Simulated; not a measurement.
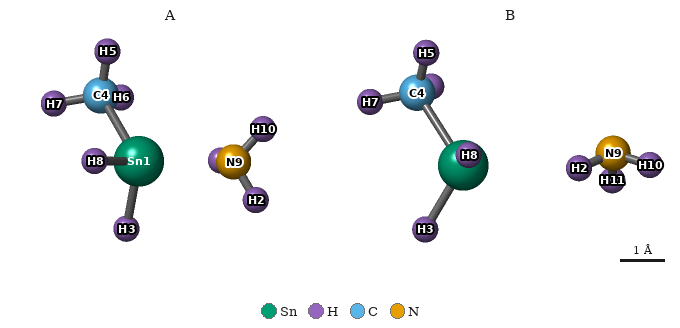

Two geometries of CH8NSn (multiplicity 2), drawn at one scale. One is the start of a relaxation, the other its converged end. A ball-and-stick model, seen from a free direction.

These are results of an electronic-structure code, UKS r2SCAN/def2-SVP, not measurements. (collinear spin; force threshold 0.03 eV/Å; at most 50 steps)

Question: Which one is relaxed?

Answer: Structure A is the relaxed one. The run was meant to prepare an end point of a later path (reaction) calculation, from a guessed geometry; whether the relaxed structure still is that end point isn't judged here. Over 19 accepted moves (21 points after the start) the energy falls by 6.09 kcal/mol. Largest force component: 0.62 eV/Å at the start, 0.023 eV/Å at the end. The line search rejected the trial steps at points 2, 3 of the run, counted from 0. H10 moves most after the best rigid fit: 1.36 Å. Largest moves by element: H 1.36 Å, N 0.98 Å, C 0.55 Å, Sn 0.50 Å. Among the contacts that change: Sn1–N9 3.920 → 2.872 Å, Sn1–H8 1.729 → 1.765 Å, H2–N9 1.042 → 1.021 Å, Sn1–H3 1.730 → 1.740 Å. Among the angles between lasting bonds that change: C4–Sn1–H8 109.9° → 105.0°, H3–Sn1–C4 110.3° → 107.2°, H2–N9–H10 104.4° → 106.7°. Among other motions, groups turn about Sn1–C4 by about 35°. Cost: 53 s on 4 threads of Arm Neoverse V2, on a shared host, peak memory 0.22 GiB.

Limits of the set-up: the start holds two separate molecules, 2.9 Å apart at their closest, whose relative position is a soft coordinate and is computed without a dispersion correction.
